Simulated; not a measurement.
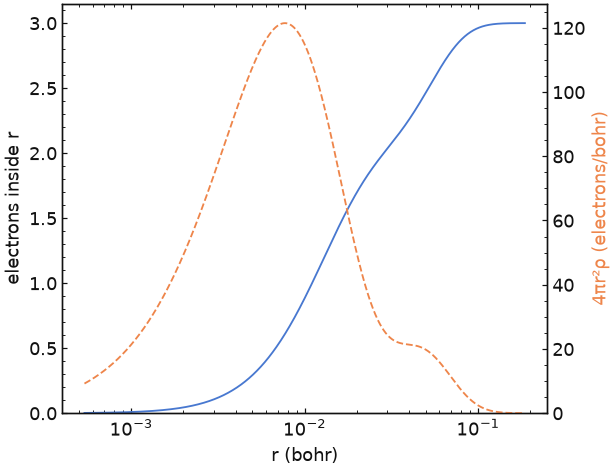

System: Np⁹⁰⁺ (Z = 93, 3 electrons), configuration [He] 2s1. Method: Dirac Kohn-Sham, BLYP, spin-unpolarised, spherical densities, finite nucleus; computed with the in-house radial solver.

```
Z 93
configuration [He] 2s1 2p0 3s0 3d0
relativity Dirac
functional b88,lyp
spin unpolarised
j_filling energy
nucleus finite rms 5.7436 fm
c 137.035999084
```

The plot shows the number of electrons inside radius r (solid) and the radial density 4πr²ρ (dashed).

> Describe it and give its main numbers.

The count levels off at 3 electrons. Half of them lie within 0.0167 bohr, 90 % within 0.0637 bohr and 99 % within 0.104 bohr. The radial density has a single maximum, so no shell boundary shows.

Time and hardware: the run behind this needed 0.03 s of wall time on one thread (processor not recorded).
